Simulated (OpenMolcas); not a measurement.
Run report: Cr⁴⁺ complex, multiconfigurational calculation

- system: Cr⁴⁺ with 6 ligands (H2O; tetragonal octahedron, 1.85 Å), with no charges around it.
- method: state-averaged SS-CASPT2, IPEA shift 0.25, imaginary shift 0.1 hartree, closed shells 3s 3p of the metal and the valence shells of the ligands correlated, active space 2 electrons in the shell 3d, basis ANO-RCC-VDZP on the metal and ANO-RCC-VDZP on the ligands, DKH2 scalar Hamiltonian, spin-orbit coupling by RASSI with atomic mean-field integrals (OpenMolcas)

**Output (extracts)**
```
--- CASPT2 ---
Orbital specifications:
      -----------------------

      Symmetry species                           1   2
                                                ag  au
      Frozen orbitals                            5   6
      Inactive orbitals                         13  15
      Active orbitals                            5   0
      Secondary orbitals                        64  70
      Deleted orbitals                           0   0
      Number of basis functions                 87  91
Type of calculation                        SS-CASPT2
      Fock operator                              state-specific
      IPEA shift                                 0.25
      Real shift                                 0.00
      Imaginary shift                            0.10
      The input orbitals will be transformed to quasi-canonical
Reference energy:       -1504.3503920669
      E2 (Non-variational):      -1.7028559163
      Shift correction:          -0.0015267609
      E2 (Variational):          -1.7043826772
      Total energy:           -1506.0547747441
      Residual norm:              0.0000005729
      Reference weight:           0.68995
      Contributions to the CASPT2 correlation energy
      Active & Virtual Only:         -0.0048218432
      One Inactive Excited:          -0.1339576118
      Two Inactive Excited:          -1.5640764613
Reference energy:       -1504.3503089972
      E2 (Non-variational):      -1.7021887920
      Shift correction:          -0.0015237833
      E2 (Variational):          -1.7037125753
      Total energy:           -1506.0540215725
      Residual norm:              0.0000005766
      Reference weight:           0.69015
      Contributions to the CASPT2 correlation energy
      Active & Virtual Only:         -0.0048429734
      One Inactive Excited:          -0.1336327293
      Two Inactive Excited:          -1.5637130894
::    CASPT2 Root  1     Total energy:  -1506.05477474
::    CASPT2 Root  2     Total energy:  -1506.05402157
::    CASPT2 Root  3     Total energy:  -1506.04760620
::    CASPT2 Root  4     Total energy:  -1505.94890572
::    CASPT2 Root  5     Total energy:  -1505.94407535
::    CASPT2 Root  6     Total energy:  -1505.93743091
::    CASPT2 Root  7     Total energy:  -1505.90699087
::    CASPT2 Root  8     Total energy:  -1505.89829153
::    CASPT2 Root  9     Total energy:  -1505.88810831
::    CASPT2 Root 10     Total energy:  -1505.82478296
--- CASPT2 ---
Orbital specifications:
      -----------------------

      Symmetry species                           1   2
                                                ag  au
      Frozen orbitals                            5   6
      Inactive orbitals                         13  15
      Active orbitals                            5   0
      Secondary orbitals                        64  70
      Deleted orbitals                           0   0
      Number of basis functions                 87  91
Type of calculation                        SS-CASPT2
      Fock operator                              state-specific
      IPEA shift                                 0.25
      Real shift                                 0.00
      Imaginary shift                            0.10
      The input orbitals will be transformed to quasi-canonical
Reference energy:       -1504.2839200545
      E2 (Non-variational):      -1.7217829944
      Shift correction:          -0.0015452743
      E2 (Variational):          -1.7233282687
      Total energy:           -1506.0072483232
      Residual norm:              0.0000004025
      Reference weight:           0.68666
      Contributions to the CASPT2 correlation energy
      Active & Virtual Only:         -0.0082281071
      One Inactive Excited:          -0.1379944414
      Two Inactive Excited:          -1.5755604459
Reference energy:       -1504.2833108371
      E2 (Non-variational):      -1.7225892484
      Shift correction:          -0.0015484799
      E2 (Variational):          -1.7241377284
      Total energy:           -1506.0074485655
      Residual norm:              0.0000003987
      Reference weight:           0.68646
      Contributions to the CASPT2 correlation energy
      Active & Virtual Only:         -0.0082362199
      One Inactive Excited:          -0.1384281444
      Two Inactive Excited:          -1.5759248841
::    CASPT2 Root  1     Total energy:  -1506.00724832
::    CASPT2 Root  2     Total energy:  -1506.00744857
::    CASPT2 Root  3     Total energy:  -1506.00893563
::    CASPT2 Root  4     Total energy:  -1506.00063518
::    CASPT2 Root  5     Total energy:  -1506.00040701
::    CASPT2 Root  6     Total energy:  -1505.94362382
::    CASPT2 Root  7     Total energy:  -1505.89849897
::    CASPT2 Root  8     Total energy:  -1505.89706963
::    CASPT2 Root  9     Total energy:  -1505.89153385
::    CASPT2 Root 10     Total energy:  -1505.88203186
::    CASPT2 Root 11     Total energy:  -1505.87242644
::    CASPT2 Root 12     Total energy:  -1505.86613864
::    CASPT2 Root 13     Total energy:  -1505.78222104
::    CASPT2 Root 14     Total energy:  -1505.77831215
::    CASPT2 Root 15     Total energy:  -1505.71227304
```

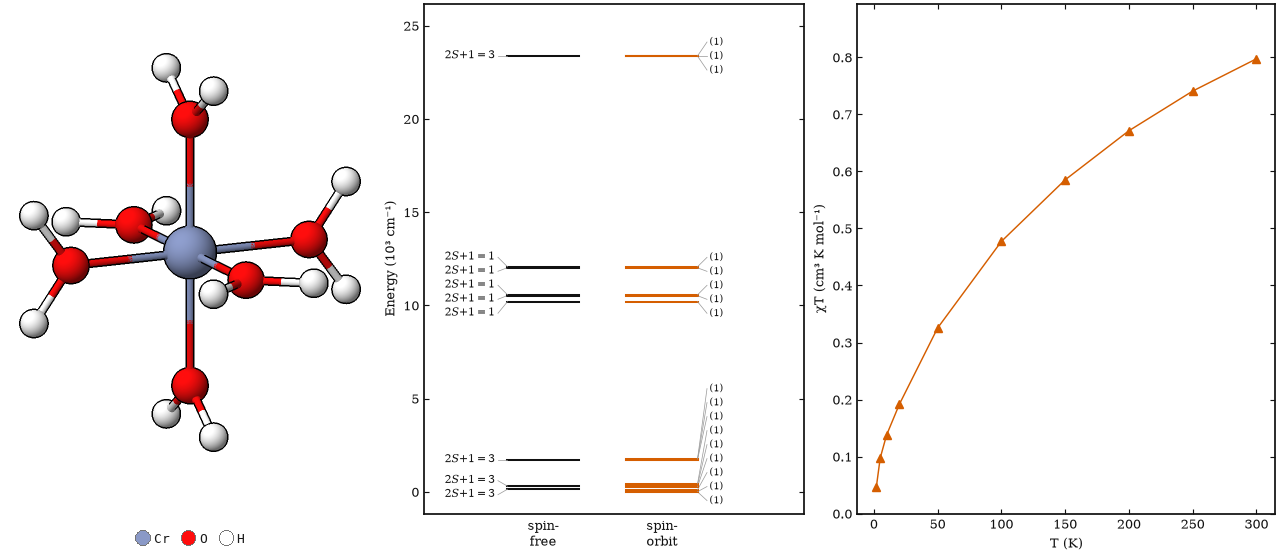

Figure 1. Cr⁴⁺ (3d²) with 6 ligands, H₂O, at 1.85 Å (arrangement: tetragonal octahedron, Ci), axial distortion 1.04, and its levels and susceptibility. Labels give the representation in O, Td, D4 or D3 as the site allows (double group for half-integer spin) where it could be assigned and, in brackets, the degeneracy; spin-free states, where drawn, share the zero of the spin-orbit levels. Powder susceptibility by Van Vleck's formula. The ground level is non-degenerate, 100 % from states of spin multiplicity 3. The next level lies at 7.1 cm⁻¹. χT is 0.0474 cm³ K mol⁻¹ at 2 K and 0.797 at 300 K, an effective moment of 2.53 μB.

**Input**
```
&GATEWAY
Coord
19

Cr 0.0 0.0 0.0
O 1.850000 0.000000 0.000000
H 2.426978 0.779741 0.000000
H 2.426978 -0.779741 0.000000
O 0.000000 1.850000 0.000000
H 0.000000 2.426978 0.779741
H 0.000000 2.426978 -0.779741
O -1.850000 0.000000 0.000000
H -2.426978 0.779741 0.000000
H -2.426978 -0.779741 0.000000
O 0.000000 -1.850000 0.000000
H 0.000000 -2.426978 0.779741
H 0.000000 -2.426978 -0.779741
O 0.000000 0.000000 1.924000
H 0.779741 0.000000 2.500978
H -0.779741 0.000000 2.500978
O 0.000000 0.000000 -1.924000
H 0.779741 0.000000 -2.500978
H -0.779741 0.000000 -2.500978
Basis=Cr.ANO-RCC-VDZP,H.ANO-RCC-VDZP,O.ANO-RCC-VDZP
Group=XYZ
NoMove
AngMom=0.0 0.0 0.0
AMFI
RICD
&SEWARD
&RASSCF
FileOrb=start.orb
Symmetry=1
Spin=3
nActEl=2 0 0
Inactive=18 21
Ras2=5 0
CIRoot=10 10 1
SDav=10
CIMx=300
Iter=150 100
PrWF=0.3
OrbListing=Nothing
MaxOrb=0
LevShft=1.0
>>> COPY $Project.JobIph JOB001
&RASSCF
FileOrb=start.orb
Symmetry=1
Spin=1
nActEl=2 0 0
Inactive=18 21
Ras2=5 0
CIRoot=15 15 1
SDav=15
CIMx=300
Iter=150 100
PrWF=0.3
OrbListing=Nothing
MaxOrb=0
LevShft=1.0
>>> COPY $Project.JobIph JOB002
&RASSI
NrOfJobIphs=2 10 15
1 2 3 4 5 6 7 8 9 10
1 2 3 4 5 6 7 8 9 10 11 12 13 14 15
IphNames
JOB001
JOB002
EJob
SpinOrbit
DIPRint=1.0
SOCoupling=1000.0
Subsets=2
Property=9
'ANGMOM' 1 'ANGMOM' 2 'ANGMOM' 3 'MLTPL  1' 1 'MLTPL  1' 2 'MLTPL  1' 3
'AMFI' 1 'AMFI' 2 'AMFI' 3
SOProperty=3
'ANGMOM' 1 'ANGMOM' 2 'ANGMOM' 3
>>> COPY JOB001 $Project.JobIph
&CASPT2
Multistate=10 1 2 3 4 5 6 7 8 9 10
NoMult
Frozen=5 6
IPEA=0.25
Imaginary=0.1
MaxIter=60
WThr=0.0 0.3 0.05
PrWF=0.5
NoMix
>>> COPY JOB002 $Project.JobIph
&CASPT2
Multistate=15 1 2 3 4 5 6 7 8 9 10 11 12 13 14 15
NoMult
Frozen=5 6
IPEA=0.25
Imaginary=0.1
MaxIter=60
WThr=0.0 0.3 0.05
PrWF=0.5
NoMix
```

The file start.orb holds starting orbitals from an earlier step. A driver script formed the levels outside the program, from RASSI's spin-orbit matrix and the CASPT2 energies (for multi-state variants, the effective Hamiltonian), averaged over the components of each term or state. The log and the time are those of the CASPT2 step.

Command:
```bash
OMP_NUM_THREADS=1 MOLCAS_MEM=2457 MOLCAS_PROJECT=a pymolcas a.inp > a.log  # once for each step of the input, in one work folder
```

**Results in brief**

```tsv
quantity	value
outcome	converged
energy of the lowest spin-free term	−1506.05477 hartree
energy of the lowest spin-orbit level	−1506.05541 hartree
CASPT2 correlation energy	−1.7044 hartree
largest spread among components of a term	0.0 cm⁻¹
lowest reference weight	0.680
hardware	1 thread of Arm Neoverse V1, 24 GiB of memory available, shared host
wall time	2.5 min
peak memory	0.18 GiB
```

**Notes**

Limits: covalent bonds, ligand orbitals missing from the active space; distances are set from ionic radii, not optimised.
